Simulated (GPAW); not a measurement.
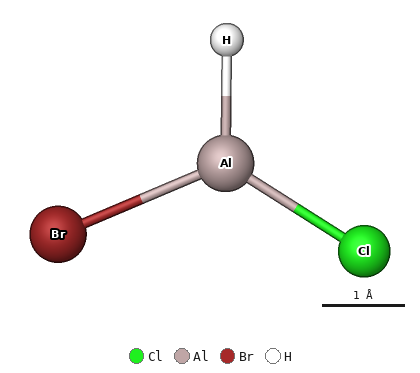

The input geometry (ball-and-stick view, seen on its broad side). Sticks mark near contacts.

**Property calculation of AlHBrCl**

AlHBrCl, SMILES [Cl][AlH][Br], computed with PBE/real-space grid, RKS, scalar-relativistic datasets (GPAW 26.7.0).

The geometry comes from this level: GFN2-xTB.

Input file (calc.py):
```python
import numpy as np
from ase import Atoms
from ase.units import Debye
from gpaw import GPAW

# Structure
molecule = Atoms(['Cl', 'Al', 'Br', 'H'],
    positions=[[ -1.945570,   0.150770,  -0.572660],
               [ -0.005860,   0.135760,  -0.026800],
               [  1.126090,  -1.692640,   0.628540],
               [  0.825340,   1.406110,  -0.029080]])
molecule.center(vacuum=4.5)

# Calculator
gpaw_calc = GPAW(mode='fd', h=0.18, maxiter=150, xc='PBE', txt='-')
molecule.calc = gpaw_calc

energy = molecule.get_potential_energy()
print(f'Energy: {energy:.5f} eV')
forces = molecule.get_forces()
print('Forces (eV/Ang)')
for symbol, f in zip(molecule.symbols, forces):
    print(f'{symbol:2} {f[0]:9.4f} {f[1]:9.4f} {f[2]:9.4f}')
dipole = molecule.get_dipole_moment() / Debye
print(f'Dipole: {np.linalg.norm(dipole):.3f} D')
homo, lumo = gpaw_calc.get_homo_lumo()
print(f'HOMO: {homo:.3f} eV')
print(f'LUMO: {lumo:.3f} eV')
print(f'Gap = {lumo - homo:.3f} eV')
```

Run on 1 thread of AMD EPYC (Zen 3), 189 GiB of memory available, shared host.

Launched with:
```bash
python3 calc.py
```

Output:
```
__  _  _
 | _ |_)|_||  |
 |__||  | ||/\| - 26.7.0

units:  Angstrom and eV
cores:  1
OpenMP: False

Versions:
  Python: 3.12.14
  ASE:    3.29.0
  Numpy:  2.5.5
  Scipy:  1.18.1
  Libxc:  7.0.0

Input parameters:
  mode=FD(),
  h=0.18,
  maxiter=150,
  xc=XC(name='PBE')

Diagonalizing LCAO Hamiltonian
Converting LCAO to fd mode
        .-----------------------------.
       /|                             |
      / |                             |
     /  |                             |
    /   |                             |
   /    |                             |
  /     |                             |
 *      |                             |
 |      |                             |
 |      |              H              |
 |      |            ABr              |
 |      |       Cl                    |
 |      |                             |
 |      .-----------------------------.
 |     /                             /
 |    /                             /
 |   /                             /
 |  /                             /
 | /                             /
 |/                             /
 *-----------------------------*

Atoms  # Å, Bohr magnetons
|   | symbol |        x |        y |        z |    initial magnetic moments |
|---|--------|----------|----------|----------|-----------------------------|
| 0 |     Cl | 4.500000 | 6.343410 | 4.500000 | ( 0.0000,  0.0000,  0.0000) |
| 1 |     Al | 6.439710 | 6.328400 | 5.045860 | ( 0.0000,  0.0000,  0.0000) |
| 2 |     Br | 7.571660 | 4.500000 | 5.701200 | ( 0.0000,  0.0000,  0.0000) |
| 3 |      H | 7.270910 | 7.598750 | 5.043580 | ( 0.0000,  0.0000,  0.0000) |

Unit cell  # Å
| periodic |         x |         y |         z |   lengths |    angles |
|----------|-----------|-----------|-----------|-----------|-----------|
|       no | 12.071660 |  0.000000 |  0.000000 | 12.071660 | 90.000000 |
|       no |  0.000000 | 12.098750 |  0.000000 | 12.098750 | 90.000000 |
|       no |  0.000000 |  0.000000 | 10.201200 | 10.201200 | 90.000000 |

Number of symmetries: 1
Symmetry operations  # r_c * U_cc + t_c -> r_c
|   | kind |            matrix            |
|---|------|------------------------------|
| 0 |  E   |  1, 0, 0,  0, 1, 0,  0, 0, 1 |

BZ-sampling:
  Number of BZ points: 1
  Number of IBZ points: 1

  Monkhorst-Pack size: [1, 1, 1]
  Monkhorst-Pack shift: [0, 0, 0]

K-points  # in reciprocal-cell coordinates
|   |                                coordinates |     weight |
|---|--------------------------------------------|------------|
| 0 | (  0.00000000,   0.00000000,   0.00000000) | 1.00000000 |

Uniform wave function grid shape: (np.int64(67), np.int64(67), np.int64(55))
Spin-components: 1 (collinear spins)
Bands:           13
Projectors:      18
Spin-degeneracy: 2
Datatype:        float64

  Storage: CPU
  Wave functions: 25_677_080 bytes (25_677_080 per core)

Parallelization:
  kpt:    1
  domain: 1
  band:   1

Density:
  Valence electrons: 18.0
  Components: 1
  Grid points: [68 68 56]
  Charge: 0.0  # |e|

Potential:
  Grid points: [68 68 56]

species:
  Cl:
    name:    Chlorine
    Z:       17.0
    valence: 7
    core:    10
    charge:  0.0  # [|e|]
    file:    Cl.PBE.gz
    compensation charges:
      type: gauss
      rc: 0.25  # [Å]
      lmax: 2
    cutoffs:
      filter: 1.40  # [Å]
      core: 1.49  # [Å]
    projectors
    | kind |    occ | energy [eV] | rcut [Å] |
    |------|--------|-------------|----------|
    |   3s |  2.000 |     -20.689 |    0.794 |
    |   3p |  5.000 |      -8.594 |    0.794 |
    |    s |        |       6.523 |    0.794 |
    |    p |        |      18.617 |    0.794 |
    |    d |        |       0.000 |    0.794 |

    Using partial waves for Cl as LCAO basis

  Al:
    name:    Aluminium
    Z:       13.0
    valence: 3
    core:    10
    charge:  0.0  # [|e|]
    file:    Al.PBE.gz
    compensation charges:
      type: gauss
      rc: 0.34  # [Å]
      lmax: 2
    cutoffs:
      filter: 1.91  # [Å]
      core: 2.36  # [Å]
    projectors
    | kind |    occ | energy [eV] | rcut [Å] |
    |------|--------|-------------|----------|
    |   3s |  2.000 |      -7.753 |    1.085 |
    |   3p |  1.000 |      -2.712 |    1.085 |
    |    s |        |      19.459 |    1.085 |
    |    p |        |      24.499 |    1.085 |
    |    d |        |       0.000 |    1.085 |

    Using partial waves for Al as LCAO basis

  Br:
    name:    Bromine
    Z:       35.0
    valence: 7
    core:    28
    charge:  0.0  # [|e|]
    file:    Br.PBE.gz
    compensation charges:
      type: gauss
      rc: 0.35  # [Å]
      lmax: 2
    cutoffs:
      filter: 1.98  # [Å]
      core: 2.38  # [Å]
    projectors
    | kind |    occ | energy [eV] | rcut [Å] |
    |------|--------|-------------|----------|
    |   4s |  2.000 |     -20.121 |    1.111 |
    |   4p |  5.000 |      -7.861 |    1.111 |
    |    s |        |       7.091 |    1.111 |
    |    p |        |      19.351 |    1.111 |
    |    d |        |       0.000 |    1.111 |

    Using partial waves for Br as LCAO basis

  H:
    name:    Hydrogen
    Z:       1.0
    valence: 1
    core:    0
    charge:  0.0  # [|e|]
    file:    H.PBE.gz
    compensation charges:
      type: gauss
      rc: 0.15  # [Å]
      lmax: 2
    cutoffs:
      filter: 0.85  # [Å]
      core: 0.53  # [Å]
    projectors
    | kind |    occ | energy [eV] | rcut [Å] |
    |------|--------|-------------|----------|
    |   1s |  1.000 |      -6.494 |    0.476 |
    |    s |        |      20.717 |    0.476 |
    |    p |        |       0.000 |    0.476 |

    Using partial waves for H as LCAO basis

Reference energy: -90073.110552  # eV

eigensolver:
  PPCG
  Converge bands: occupied
  niter=2

density mixing:
  MSR1-Mixer
  Pratt-step length: 0.05
  Maximum mixing coefficient: 0.75
  Old densities: 10
  SVD Regularization: 0.005
  Good broyden scale: 1.0
  Trust region scale: 1.0
  Backstep threshold: 4.0
  History deletion threshold: 6.0
  Fourier metric: weight=20.0, sigma=0.015

occupation numbers:
  # Zero width

FastPoissonSolver using
    Stencil: 6*3+1=19 point O(h^6) finite-difference Laplacian
    FFT axes: []
    FST axes: [np.int64(2), np.int64(0), np.int64(1)]

xc functional:
  name: PBE with 2 nearest neighbor stencil
interpolation: tri-quintic # 5. degree polynomial

Initialization done in: 8.236 s

convergence criteria:
- Maximum [total energy] change in last 3 cyles: 0.0005 eV / valence electron
- Maximum integral of absolute [dens]ity change: 0.0001 electrons / valence electron
- Maximum integral of absolute [eigenst]ate change: 4e-08 eV^2 / valence electron
maximum number of iterations: 150

SCF iterations
|iter     |     time |      energy | eigst |  dens |
|---------|----------|-------------|-------|-------|
|iter:   1| 00:00:11 |  -13.912723 | +0.69 |       |
|iter:   2| 00:00:16 |  -13.836705 | -0.37 | -0.90 |
|iter:   3| 00:00:21 |  -13.236910 | +0.21 | -0.93 |
|iter:   4| 00:00:26 |  -13.110480 | -0.11 | -1.35 |
|iter:   5| 00:00:31 |  -13.111925 | -1.14 | -1.76 |
|iter:   6| 00:00:36 |  -13.114298c| -1.73 | -2.08 |
|iter:   7| 00:00:42 |  -13.114444c| -2.57 | -2.62 |
|iter:   8| 00:00:47 |  -13.114464c| -3.46 | -3.14 |
|iter:   9| 00:00:52 |  -13.114468c| -4.26 | -3.66 |
|iter:  10| 00:00:57 |  -13.114469c| -5.03 | -3.98 |
|iter:  11| 00:01:03 |  -13.114469c| -5.70 | -4.46c|
|iter:  12| 00:01:08 |  -13.114469c| -6.34 | -4.87c|
|iter:  13| 00:01:13 |  -13.114469c| -7.10 | -5.54c|
|iter:  14| 00:01:16 |  -13.114469c| -7.66c| -5.87c|

Converged in 14 steps
SCF loop duration: 67.929 s (4.852 s/step)
Energy contributions relative to reference atoms: (reference = -90073.110552)

Energy contributions:
  Kinetic:          23.175003
  Coulomb:         -22.643968
  Zero:              0.156917
  External:          0.000000
  Xc:              -13.802422
  Entropy:           0.000000
  Spinorbit:         0.000000
  ----------------------------
  Free energy:     -13.114469
  Extrapolated:    -13.114469

dipole moment: (-0.005066, 0.139867, -0.027560)  # |e|*Ang

Fermi level: -4.793
Eigenvalues  # (at kpt = [0.000, 0.000, 0.000])
| band index |      eig [eV] | occ [0-2] |
|------------|---------------|-----------|
|          0 |       -20.946 |     2.000 |
|          1 |       -19.954 |     2.000 |
|          2 |       -11.235 |     2.000 |
|          3 |        -9.381 |     2.000 |
|          4 |        -8.986 |     2.000 |
|          5 |        -8.746 |     2.000 |
|          6 |        -7.968 |     2.000 |
|          7 |        -7.688 |     2.000 |
|          8 |        -7.381 |     2.000 |
|          9 |        -2.205 |     0.000 |
|         10 |        -1.575 |     0.000 |
|         11 |        -0.091 |     0.000 |
|         12 |         0.301 |     0.000 |

Gap: 5.176 eV
Transition (v -> c):
  (s=0, k=0, n=8, [0.00, 0.00, 0.00]) -> (s=0, k=0, n=9, [0.00, 0.00, 0.00])
No difference between direct/indirect transitions
vacuum-level: 0.000  # V
Energy: -13.11447 eV

Forces  # eV/Ang
|        x |        y |        z |
|----------|----------|----------|
| -1.52244 | -0.09869 | -0.40489 |  # Cl   0
|  1.19341 | -0.46294 |  0.41645 |  # Al   1
| -0.05960 | -0.25985 |  0.02886 |  # Br   2
|  0.39341 |  0.82380 | -0.04109 |  # H    3

Force computation time: 0.302  # s
Forces (eV/Ang)
Cl   -1.5224   -0.0987   -0.4049
Al    1.1934   -0.4629    0.4164
Br   -0.0596   -0.2598    0.0289
H     0.3934    0.8238   -0.0411
Dipole: 0.685 D
HOMO: -7.381 eV
LUMO: -2.205 eV
Gap = 5.176 eV
```

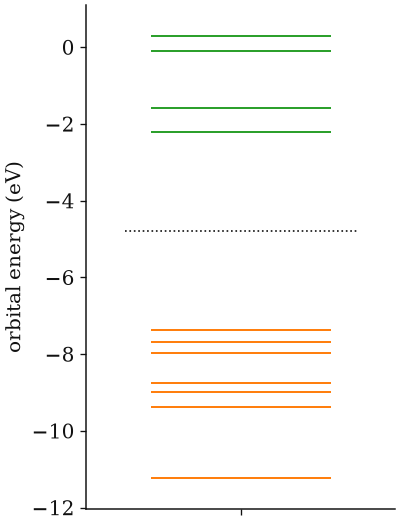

Orbital energies near the frontier; the dotted line parts filled from empty levels, and levels within 0.02 eV of each other stand side by side. Highest filled −7.38 eV, lowest empty −2.20 eV, 5.18 eV apart.

Results in brief:

```json
{"quantity": "outcome", "value": "converged"}
{"quantity": "energy relative to the program's reference atoms", "value": "−13.1145 eV"}
{"quantity": "largest force", "value": "1.578 eV/Å"}
{"quantity": "HOMO", "value": "−7.38 eV"}
{"quantity": "LUMO", "value": "−2.20 eV"}
{"quantity": "dipole moment", "value": "0.69 D"}
{"quantity": "wall time", "value": "79 s"}
{"quantity": "peak memory", "value": "0.63 GiB"}
```
